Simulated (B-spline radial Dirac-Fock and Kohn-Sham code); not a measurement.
Db⁴⁺. Method: a Dirac–Hartree–Slater potential; 1 + βP₂(cos θ) + (δ + γ cos²θ) sin θ cos φ with E1 and E1–E2 terms (computed with a B-spline radial atomic code). Open shells are averaged over j.

A figure with this caption is to be made: «Angular distribution of photoelectrons from O2 (5p1/2) in the plane of the polarisation E (up) and the photon direction k (right), relative to an isotropic one.» What will it show?

At 782 eV, β = 0.129, γ = 0.035 and δ = 0.072. At 782 eV the emission 45° forward of E is 1.1 times that 45° backward, and the lobe peaks 15° from E towards k.

Here it is:

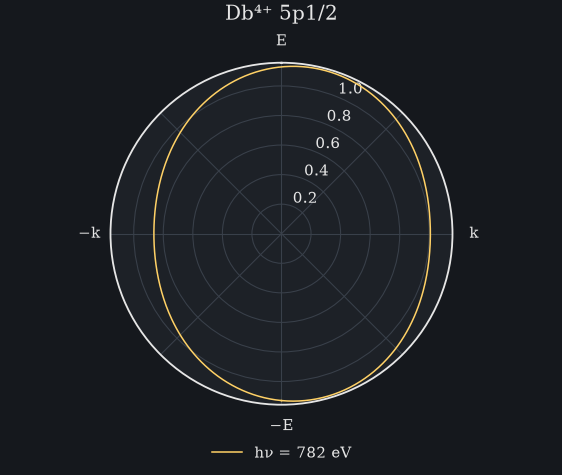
